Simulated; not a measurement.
# Structure of Zn₄SeS₃

Zn₄SeS₃ in the cubic space group P4̄3m; a = 5.364 Å. This is the relaxed structure, by LDA.

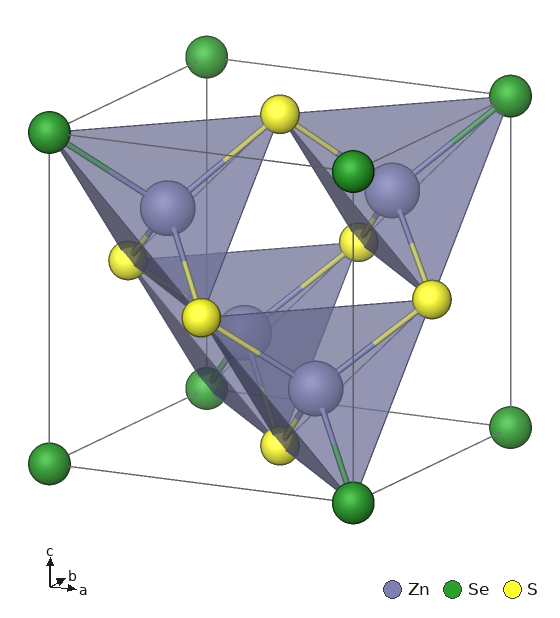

The Zn atoms sit inside the shaded polyhedra. The frame is the conventional cell.

Each Zn has three S and one Se neighbours, 2.30–2.38 Å away, at the corners of a tetrahedron. Each Se is bound to four Zn. Each S is bound to four Zn. Taken together, the bonds run through the whole crystal in three dimensions.

The conventional cell holds 1 formula unit in 154.3 Å³, which makes a density of 4.70 g/cm³. The structure was constructed for the calculation and doesn't come from an experiment.

Cost of the run (cell relaxation, LDA, Zn4SeS3, 8 atoms, k-mesh 6×6×6, cutoff 420 eV): 12 s of wall time on 4 threads of Arm Neoverse V2, shared host.
